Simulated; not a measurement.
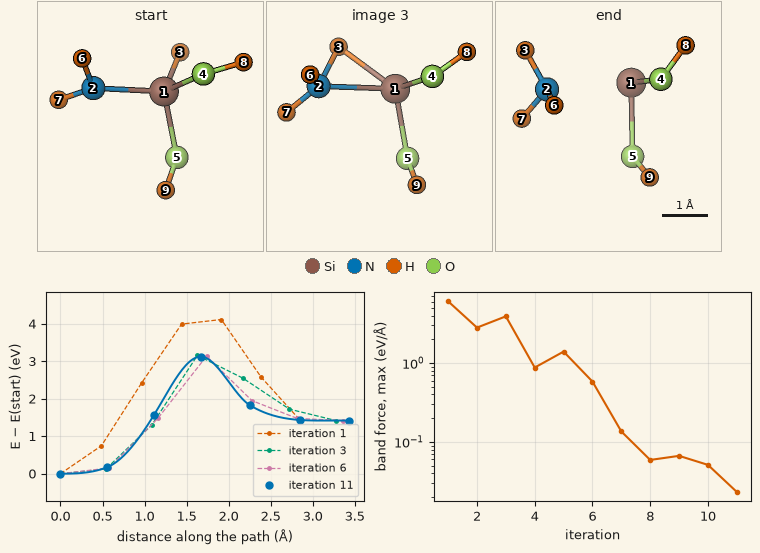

NEB run on SiNH5O2. Images are numbered from 0 (start) to 6 (end). The plot follows the band through its iterations. The picture is a ball-and-stick view, seen at a tilt.

Method: RKS PBE0-D4/def2-SVP. Set-up: 5 movable images; climbing image.

> How did the profile develop, and is the result final?

The run is converged, with reservations. The band converged in 11 iterations. The largest component of the band force went from 6.1 to 0.023 eV/Å. The climbing image converged on the top of the path. The largest force component is 0.50 eV/Å at the start and 0.64 eV/Å at the end; unless such forces sit on atoms held in place, that end is no minimum, and the barrier measured from it can be far off. The first iteration put the highest image at 4.11 eV. The highest point, image 3, lies 3.12 eV above the start and 1.71 eV above the end; the end is at +1.42 eV relative to the start.

Cost: 86 s on 4 threads of Intel Xeon @ 2.70GHz, on a shared host.
